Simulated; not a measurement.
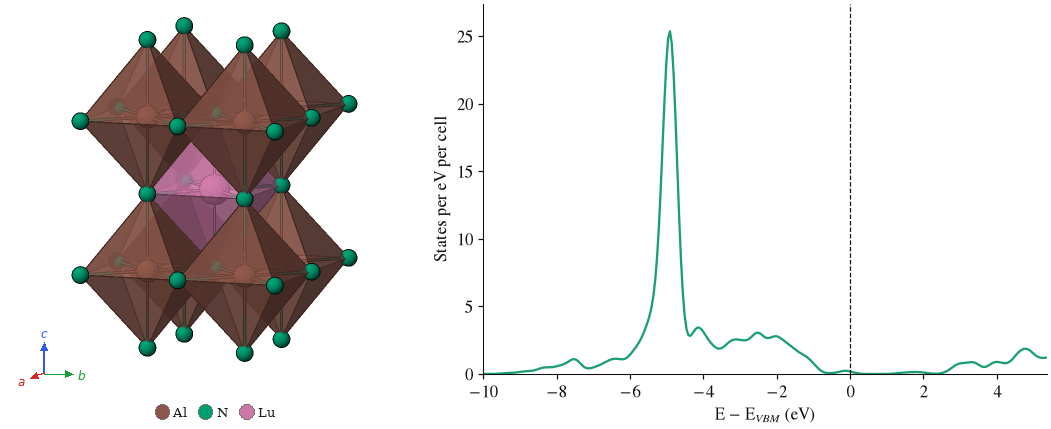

Density of states, beside the structure. Energies are counted from the top of the valence band. The curve is built from the levels of the k mesh with Gaussians 0.4 eV wide, which also blur the band edges.

System: LuAlN₂, space group P4/mmm (No. 123), 4 atoms in the cell, epitaxial (xy) strain −3.5%; a = 3.06 Å, b = 3.06 Å, c = 4.57 Å, α = 90.00°, β = 90.00°, γ = 90.00°.

DFT, HSE06, plane waves, PAW, no spin polarisation, 6×6×4 k mesh, 420 eV cutoff.

Metal or insulator, going by the density of states?

Answer. There is a gap; over the k points computed it is 1.37 eV (direct among those points).

How wide is the upper valence band?

Answer. The upper group of valence states starts about 8.9 eV under the valence-band top, with a gap beneath it; it holds about 26 electrons a cell.

Where is the tallest peak of the filled states in the window?

Answer. Within the window shown, the tallest peak of the filled states lies 4.9 eV under the valence-band top, at about 25 states per eV and cell.

The cell is at 14 GPa in this functional. Spin-orbit coupling is left out, which matters for Lu.

Run time: the HSE06 single point behind this (4 atoms in its input) needed 40 s of wall time on 4 threads (processor not recorded). The program was a development build.
